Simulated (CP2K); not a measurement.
# Carboxyacetaldehyde: bond lengths and angles

Carboxyacetaldehyde (C₃H₄O₃), its geometry optimised with PBE in CP2K. Hydrogen atoms carry no label.

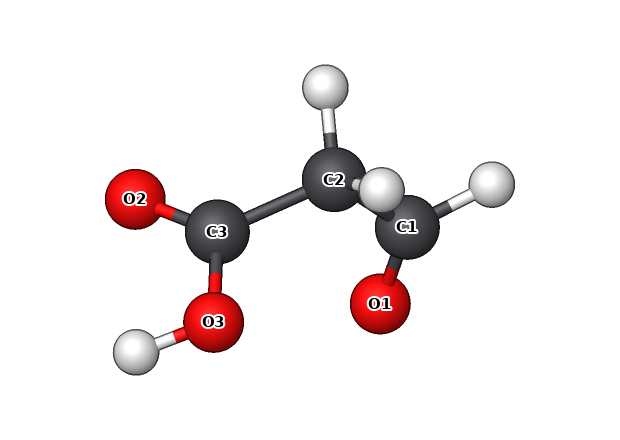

The atoms other than hydrogen don't lie in one plane. Among the bonds without hydrogen the shortest is an O–C bond with 1.215 Å, the longest a C–C bond with 1.522 Å.

| bond | length (Å) |
| --- | --- |
| O1–C1 | 1.215 |
| C1–C2 | 1.522 |
| C2–C3 | 1.510 |
| C3–O2 | 1.216 |
| C3–O3 | 1.369 |

| angle | degrees |
| --- | --- |
| O1–C1–C2 | 125.6 |
| C1–C2–C3 | 113.5 |
| C2–C3–O2 | 124.7 |
| C2–C3–O3 | 112.1 |
| O2–C3–O3 | 123.2 |

Cost of the run (CP2K, relaxation, PBE, C3H4O3, 10 atoms, basis TZV2P-MOLOPT): 4.2 min of wall time on 2 threads of Arm Neoverse V1, shared host.
